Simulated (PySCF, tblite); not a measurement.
**C5H9F3SeSi: geometry, infrared bands and NMR shifts**

Wanted: the infrared bands and NMR shifts of C5H9F3SeSi (`FC(F)(F)[SiH2][C@H]1CCC[Se]1`), by calculation.

The runs use tblite 0.8.0 and PySCF 2.14.0, with density-fitted response routines of our own; the level of theory stands in each step. All values are computed, except where a source is named. Atoms count from 0, in the outputs and in this text.

## (1) The starting structure

19 atoms, charge 0, multiplicity 1; geometry from: force field or distance geometry start.

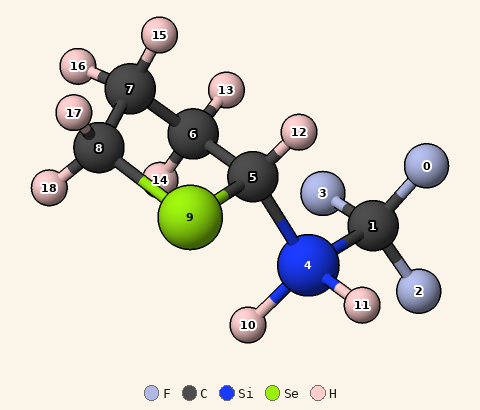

The starting geometry (fluorine light blue, carbon dark grey, silicon blue, selenium green, hydrogen pink), atoms numbered.

## (2) Relaxing the molecule with GFN2-xTB

What the job is given:

```
{"job": {"kind": "relax", "xc": "GFN2-xTB", "basis": "xTB"}, "charge": 0, "multiplicity": 1}
F      3.168200     0.345700    -1.192600
C      2.937500    -0.294900    -0.000800
F      4.112800    -0.286400     0.760200
F      2.571700    -1.600600    -0.242500
Si     1.584400     0.570800     0.959500
C      0.030800     0.694700    -0.099900
C     -0.531400    -0.672000    -0.453100
C     -1.991000    -0.484400    -0.806900
C     -2.638900     0.363400     0.268500
Se    -1.342200     1.678600     0.867900
H      1.286100    -0.171100     2.184900
H      2.033400     1.924900     1.300400
H      0.270900     1.252300    -1.018800
H      0.026700    -1.120800    -1.306300
H     -0.466800    -1.356500     0.423300
H     -2.075600     0.030900    -1.780000
H     -2.507700    -1.469400    -0.884600
H     -3.550700     0.868900    -0.126400
H     -2.928100    -0.264900     1.139800
```

Launch:

```
> OMP_NUM_THREADS=1 python probes_run.py task.json out
```

One launch serves the whole session: the jobs run in the order shown.

Log:

```text
step      E/eV     max force
  0    -935.68223    2.055
  1    -935.87784    0.978
  2    -935.95912    0.851
  3    -935.99304    0.428
  4    -936.00821    0.296
  5    -936.01518    0.296
  6    -936.02109    0.250
  7    -936.02370    0.135
  8    -936.02596    0.122
  9    -936.02810    0.145
 10    -936.03039    0.159
 11    -936.03246    0.104
 12    -936.03426    0.122
 13    -936.03579    0.111
 14    -936.03702    0.099
 15    -936.03796    0.070
 16    -936.03877    0.066
 17    -936.03962    0.080
 18    -936.04054    0.094
 19    -936.04147    0.075
 20    -936.04230    0.070
 21    -936.04298    0.067
 22    -936.04360    0.054
 23    -936.04423    0.053
 24    -936.04481    0.057
 25    -936.04528    0.062
 26    -936.04563    0.050
 27    -936.04592    0.038
 28    -936.04620    0.041
 29    -936.04646    0.047
 30    -936.04665    0.040
 31    -936.04678    0.028
 32    -936.04689    0.026
 33    -936.04702    0.036
 34    -936.04715    0.037
 35    -936.04726    0.026
 36    -936.04736    0.023
 37    -936.04745    0.018
 38    -936.04752    0.024
 39    -936.04759    0.019
 40    -936.04765    0.021
 41    -936.04771    0.022
 42    -936.04778    0.023
 43    -936.04785    0.021
 44    -936.04789    0.015
 45    -936.04793    0.016
 46    -936.04797    0.015
 47    -936.04801    0.020
 48    -936.04805    0.017
 49    -936.04809    0.017
 50    -936.04814    0.016
 51    -936.04819    0.015
 52    -936.04823    0.017
 53    -936.04826    0.017
 54    -936.04831    0.019
 55    -936.04837    0.019
 56    -936.04844    0.021
 57    -936.04849    0.017
 58    -936.04851    0.018
 59    -936.04854    0.017
 60    -936.04858    0.015
 61    -936.04863    0.018
 62    -936.04868    0.017
 63    -936.04872    0.016
 64    -936.04876    0.013
 65    -936.04879    0.015
 66    -936.04881    0.013
 67    -936.04883    0.012
 68    -936.04885    0.012
 69    -936.04888    0.011
 70    -936.04890    0.010
 71    -936.04891    0.008
```

Along the way: (not every step is listed)

```csv
step,energy from step 0 (eV),largest force (eV/Å)
0,0.0000,2.0547
1,-0.1956,0.9779
2,-0.2769,0.8512
3,-0.3108,0.4278
4,-0.3260,0.2962
5,-0.3329,0.2962
6,-0.3389,0.2500
7,-0.3415,0.1346
8,-0.3437,0.1216
13,-0.3536,0.1111
18,-0.3583,0.0942
23,-0.3620,0.0526
28,-0.3640,0.0405
33,-0.3648,0.0364
38,-0.3653,0.0239
43,-0.3656,0.0215
48,-0.3658,0.0167
53,-0.3660,0.0170
58,-0.3663,0.0177
63,-0.3665,0.0164
66,-0.3666,0.0126
67,-0.3666,0.0120
68,-0.3666,0.0116
69,-0.3667,0.0110
70,-0.3667,0.0101
71,-0.3667,0.0085
```

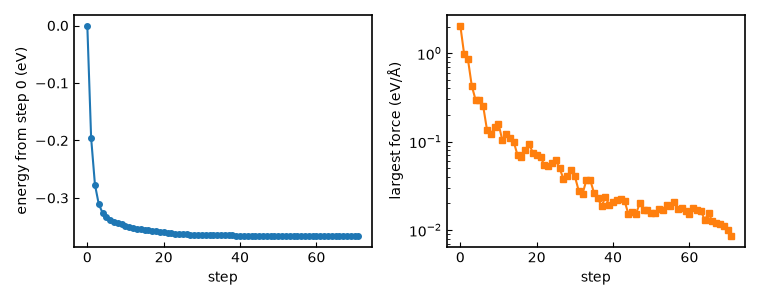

Energy and largest force along the relaxation.

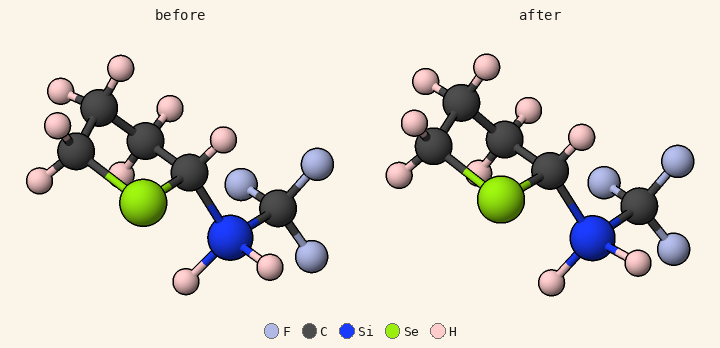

Before and after, at one scale.

Close pairs (by a distance rule), those that changed most:

```csv
bond,before (Å),after (Å),change (Å)
C1–Si4,1.871,1.950,+0.078
C5–Se9,1.947,2.003,+0.057
C1–F2,1.400,1.346,-0.054
C8–Se9,1.942,1.983,+0.041
C1–F3,1.377,1.350,-0.028
C8–H17,1.115,1.089,-0.026
C7–H16,1.115,1.091,-0.024
F0–C1,1.373,1.349,-0.024
```

The end geometry stands in the next job.

## (3) Infrared spectrum with GFN2-xTB

What the job is given:

```
{"job": {"kind": "ir", "xc": "GFN2-xTB", "basis": "xTB"}, "charge": 0, "multiplicity": 1}
F      3.200506     0.252271    -1.189451
C      2.949423    -0.302662     0.013815
F      4.128639    -0.344826     0.661099
F      2.613596    -1.586228    -0.233551
Si     1.588634     0.664007     1.021728
C      0.036650     0.678969    -0.071629
C     -0.560414    -0.683772    -0.409061
C     -1.998990    -0.455775    -0.859474
C     -2.708611     0.303178     0.247864
Se    -1.419453     1.668733     0.884299
H      1.401086    -0.125135     2.237574
H      2.149356     1.997121     1.226236
H      0.208615     1.246192    -0.992523
H      0.027644    -1.167999    -1.190041
H     -0.557026    -1.330668     0.471400
H     -2.003280     0.134986    -1.778099
H     -2.507257    -1.401116    -1.054805
H     -3.614860     0.804945    -0.088296
H     -2.944061    -0.342972     1.095453
```

Log:

```text
mode    cm-1     km/mol
  1      18.0      0.99
  2      35.4      2.66
  3      60.0      3.94
  4      73.1      3.46
  5     120.0      0.24
  6     183.4      0.12
  7     195.2      0.26
  8     229.9      1.25
  9     302.5      2.20
 10     320.4      1.37
 11     394.6     59.08
 12     444.6     34.47
 13     459.1      4.94
 14     463.3     16.49
 15     482.6     32.85
 16     536.2     34.14
 17     574.4      1.70
 18     587.4      8.42
 19     655.3     18.94
 20     697.3    238.18
 21     723.2    159.29
 22     784.4     83.85
 23     821.4     19.62
 24     905.8      4.60
 25     944.7      3.04
 26     973.7      1.28
 27    1017.2     14.46
 28    1023.4    186.35
 29    1030.4    207.87
 30    1065.6      4.93
 31    1086.0      1.39
 32    1112.7     30.96
 33    1133.9      6.85
 34    1140.6     99.81
 35    1203.8      1.09
 36    1214.7     17.23
 37    1236.3     15.77
 38    1309.4      1.20
 39    1329.5      0.62
 40    1439.2      2.91
 41    1470.9      3.45
 42    1479.9      0.72
 43    2301.5    135.20
 44    2310.7    259.36
 45    2904.7     12.31
 46    2957.3      7.13
 47    2967.7      7.58
 48    2981.8     55.22
 49    2986.7     11.11
 50    2992.6     27.85
 51    2994.3     25.40
```

Which atoms move in the most intense modes:

```csv
cm⁻¹,km/mol,atoms
697,238.2,"H10 47 %, H11 34 %"
723,159.3,"H10 48 %, H11 45 %"
784,83.8,"C5 42 %, Si4 19 %"
1023,186.3,"C1 71 %, F3 17 %, F0 11 %"
1030,207.9,"C1 70 %, F2 17 %"
1141,99.8,C1 71 %
2302,135.2,H10 89 %
2311,259.4,H11 88 %
```

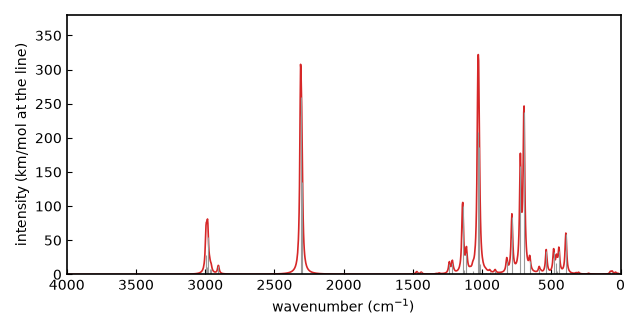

The infrared spectrum from these modes, unscaled. Lines are broadened to a width of 14 cm⁻¹ (Lorentzian).

## (4) Nuclear shieldings: PBE0/pcSseg-1

Settings changed since step 3:

```diff
@@ -1,2 +1,2 @@
-{"job": {"kind": "ir", "xc": "GFN2-xTB", "basis": "xTB"}, "charge": 0, "multiplicity": 1}
+{"job": {"kind": "nmr", "xc": "PBE0", "basis": "pcSseg-1"}, "charge": 0, "multiplicity": 1}
 F      3.200506     0.252271    -1.189451
```

With the program's defaults for keys left out, this is: GIAO PBE0/pcSseg-1 NMR shielding, non-relativistic, gas phase.

Log:

```text
coarse grid: 77792 points
cycle   1  E = -3185.1656081859  dE =  2.095e-01  |g| = 1.072e+00  |ddm| = 4.076e+00
cycle   2  E = -3185.0356094562  dE =  1.300e-01  |g| = 1.333e+00  |ddm| = 1.093e+00
cycle   3  E = -3185.2994145397  dE = -2.638e-01  |g| = 1.672e-01  |ddm| = 7.274e-01
cycle   4  E = -3185.3034236217  dE = -4.009e-03  |g| = 3.569e-02  |ddm| = 1.061e-01
cycle   5  E = -3185.3035472388  dE = -1.236e-04  |g| = 8.746e-03  |ddm| = 2.386e-02
cycle   6  E = -3185.3035629684  dE = -1.573e-05  |g| = 2.888e-03  |ddm| = 8.517e-03
cycle   7  E = -3185.3035644389  dE = -1.470e-06  |g| = 8.689e-04  |ddm| = 2.832e-03
final grid: 164200 points
cycle   8  E = -3185.3036091717  dE =  1.574e-07  |g| = 1.357e-03  |ddm| = 3.011e-03
cycle   9  E = -3185.3036085701  dE =  6.017e-07  |g| = 2.139e-03  |ddm| = 3.384e-03
cycle  10  E = -3185.3036095754  dE = -1.005e-06  |g| = 1.124e-04  |ddm| = 2.016e-03
cycle  11  E = -3185.3036095783  dE = -2.821e-09  |g| = 1.897e-05  |ddm| = 1.186e-04
cycle  12  E = -3185.3036095783  dE = -7.640e-11  |g| = 5.907e-06  |ddm| = 2.208e-05
converged SCF energy = -3185.3036095783

GIAO shielding tensors (ppm)
atom      isotropic    diamagn.    paramagn.     s11        s22        s33       span
  0 F      245.788     475.021    -229.233    145.575    259.959    331.829    186.254
  1 C       47.914     252.581    -204.667     42.858     45.592     55.293     12.435
  2 F      244.733     468.877    -224.144    145.412    257.986    330.800    185.388
  3 F      243.593     477.093    -233.500    144.571    257.041    329.167    184.597
  4 Si     392.298     879.005    -486.707    358.279    388.588    430.027     71.748
  5 C      156.557     252.669     -96.112    112.917    172.805    183.950     71.033
  6 C      147.161     247.144     -99.984    119.322    158.613    163.548     44.226
  7 C      148.430     248.667    -100.237    121.013    155.336    168.940     47.927
  8 C      149.491     248.390     -98.899    107.549    166.743    174.182     66.633
  9 Se    1513.294    2998.341   -1485.048   1037.370   1321.499   2181.012   1143.641
 10 H       27.570      28.437      -0.866     23.740     26.833     32.138      8.398
 11 H       27.314      27.838      -0.524     22.593     26.366     32.983     10.391
 12 H       28.685      32.395      -3.710     22.241     27.366     36.449     14.208
 13 H       29.092      32.060      -2.968     22.109     28.755     36.411     14.302
 14 H       30.305      32.242      -1.937     24.788     29.497     36.630     11.842
 15 H       30.052      30.681      -0.629     25.206     27.312     37.639     12.433
 16 H       29.330      29.190       0.139     23.439     26.662     37.888     14.450
 17 H       28.709      28.644       0.065     22.350     26.080     37.697     15.347
 18 H       28.685      29.662      -0.977     22.141     26.143     37.770     15.629
```

It took 2 min on 1 thread of Arm Neoverse N1, shared host; peak memory 1.1 GiB.

Shifts follow as δ = σ(reference) − σ, with reference shieldings (ppm) from runs at the same level and on the same kind of geometry: ¹H TMS 31.72, ¹³C TMS 186.9, ²⁹Si TMS 349.2, ¹⁹F CFCl3 170.9, ⁷⁷Se Me2Se 1758. The references are single molecules in the gas phase, so shifts against H2O, NH3, PH3, H3PO4 or CFCl3 are not on the usual liquid scales and can be off by tens of ppm. Atoms listed in one row are averaged.

```csv
atoms,environment,σ (ppm),δ (ppm)
C1,CF3 carbon,47.9,139.0
C6,sp3 CH2 in a ring,147.2,39.8
C7,sp3 CH2 in a ring,148.4,38.5
C8,sp3 CH2 bonded to Se,149.5,37.4
C5,sp3 CH bonded to Se and Si,156.6,30.4
H11,hydrogen on a silicon bonded to 2 C,27.31,4.40
H10,hydrogen on a silicon bonded to 2 C,27.57,4.15
H18,hydrogen on an sp3 CH2 bonded to Se,28.68,3.03
H12,hydrogen on an sp3 CH bonded to Se and Si,28.69,3.03
H17,hydrogen on an sp3 CH2 bonded to Se,28.71,3.01
H13,hydrogen on an sp3 CH2 in a ring,29.09,2.63
H16,hydrogen on an sp3 CH2 in a ring,29.33,2.39
H15,hydrogen on an sp3 CH2 in a ring,30.05,1.66
H14,hydrogen on an sp3 CH2 in a ring,30.31,1.41
"F0, F2, F3",fluorine of a CF3 group,244.7,-73.8
Si4,"silicon bonded to 2 C, 2 H",392.3,-43.1
Se9,"selenium bonded to 2 C, in a 5-membered ring",1513,245
```

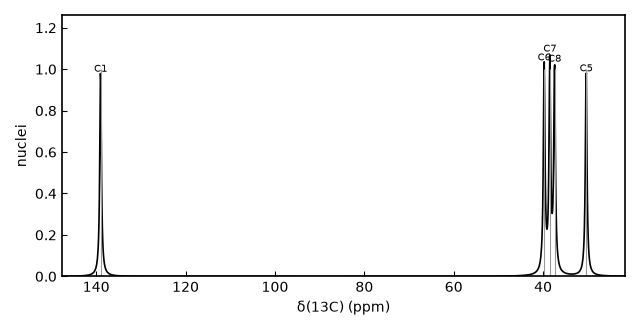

¹³C lines at the computed shifts, without couplings. Lines are broadened to a width of 0.43 ppm (Lorentzian).

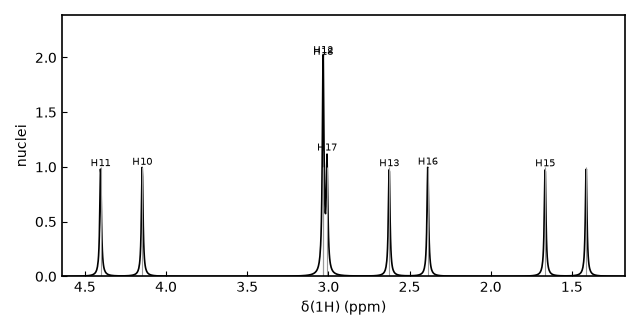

¹H lines at the computed shifts, without couplings. Lines are broadened to a width of 0.01 ppm (Lorentzian).

Charges from the same density, by scheme (e):

```csv
atoms,Mulliken,IAO,Hirshfeld,ESP fit
"F0, F2, F3",-0.28,-0.29,-0.11,-0.20
C1,0.52,0.55,0.17,0.49
Si4,0.70,0.73,0.31,0.10
C5,-0.61,-0.48,-0.13,-0.19
C6,-0.18,-0.25,-0.07,-0.01
C7,-0.20,-0.25,-0.07,-0.27
C8,-0.25,-0.36,-0.08,-0.13
Se9,-0.10,0.07,0.02,-0.16
```

IAO charges:

F0 -0.29; C1 0.55; F2 -0.28; F3 -0.29; Si4 0.73; C5 -0.48; C6 -0.25; C7 -0.25; C8 -0.36; Se9 0.07; H10 -0.10; H11 -0.10; H12 0.16; H13 0.15; H14 0.14; H15 0.14; H16 0.15; H17 0.16; H18 0.15

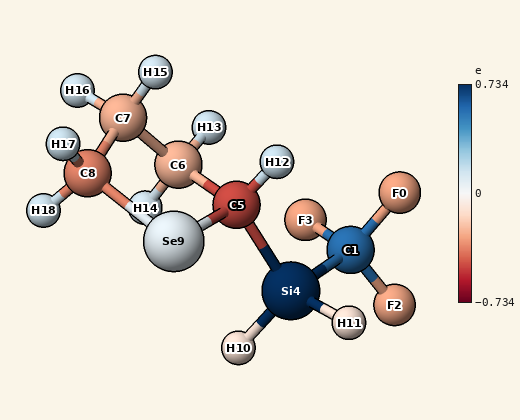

IAO charges, as colours on the atoms.

Mayer bond orders: F0–C1 0.95, C1–F2 0.97, C1–F3 0.95, C1–Si4 0.79, Si4–C5 0.85, C5–C6 0.98, C6–C7 1.03, C7–C8 1.02, C8–Se9 1.00, Se9–C5 1.00.

Ring of atoms C5, C6, C7, C8, Se9: NICS(0) -9.7, NICS(1) -5.1, NICS(1)zz -4.2 ppm (means of both faces).

## (5) What came out

```
                                                                 quantity                                                     value
                                strongest single infrared mode (GFN2-xTB)                                     2311 cm⁻¹, 259 km/mol
                                             zero-point energy (GFN2-xTB)                                             81.0 kcal/mol
                                   ¹³C shifts against TMS (PBE0/pcSseg-1)                         139.0, 39.8, 38.5, 37.4, 30.4 ppm
                                    ¹H shifts against TMS (PBE0/pcSseg-1)  4.40, 4.15, 3.03, 3.03, 3.01, 2.63, 2.39, 1.66, 1.41 ppm
¹⁹F shifts against CFCl3 (PBE0/pcSseg-1, means over atoms taken as alike)                                                 -73.8 ppm
                                  ²⁹Si shifts against TMS (PBE0/pcSseg-1)                                                 -43.1 ppm
                                ⁷⁷Se shifts against Me2Se (PBE0/pcSseg-1)                                                   245 ppm
```

Relaxing lowered the energy by 0.367 eV in 71 steps; the close pair that moved most is C1–Si4, from 1.871 to 1.950 Å. All 51 modes are real, so the xTB geometry is a minimum. The strongest single mode, at 2311 cm⁻¹, moves mainly H11. GFN2-xTB is a fitted tight-binding method: band positions and strengths are rough. Its intensities can rank the bands wrongly. At PBE0/pcSseg-1: Shielding is most anisotropic at Se9 (span 1144 ppm, paramagnetic term -1485 ppm). Spin-orbit coupling is left out, which matters for shieldings and couplings at and beside the heavy atoms.
